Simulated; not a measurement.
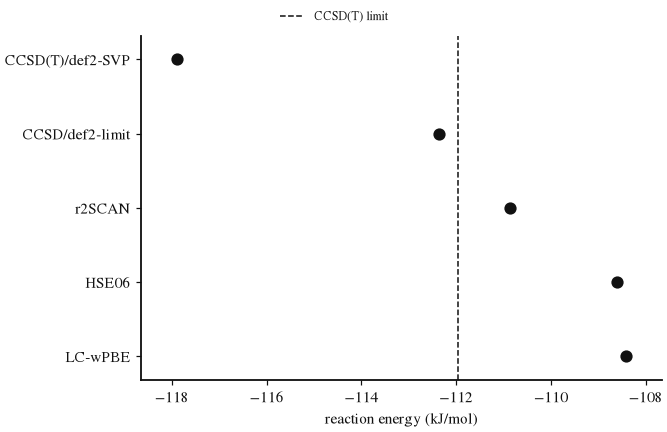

Electronic reaction energy of GaGeH₄F ([F][GeH2][GaH2]) + HI (I) → GaH₂I ([GaH2][I]) + GeH₃F ([F][GeH3]) (SMILES in brackets) at several levels (functionals in def2-TZVPP unless a basis is named), isolated molecules at PBE0-D4 triple-zeta geometries, minima by their frequencies, no zero-point or thermal terms. The line is frozen-core CCSD(T) at the basis limit (MP2 extrapolated from triple and quadruple zeta, plus CCSD(T) less MP2 in a smaller set). The distance of CCSD(T)/def2-SVP to the limit includes basis error. Core potentials past Kr.

Which level comes closest to the line (CCSD(T) limit), and which misses most?

Closest CCSD/def2-limit (−112.4 kJ/mol), against −112.0 kJ/mol; farthest CCSD(T)/def2-SVP (−117.9 kJ/mol).

What range do the values span, the line included?

From −117.9 kJ/mol (CCSD(T)/def2-SVP) to −108.4 kJ/mol (LC-wPBE).

Known limits of this run: no scalar relativity up to krypton; outer-core shells are correlated without core-valence functions, which makes the correlated values less sure; spin-orbit coupling is left out, and with I it can shift these values.
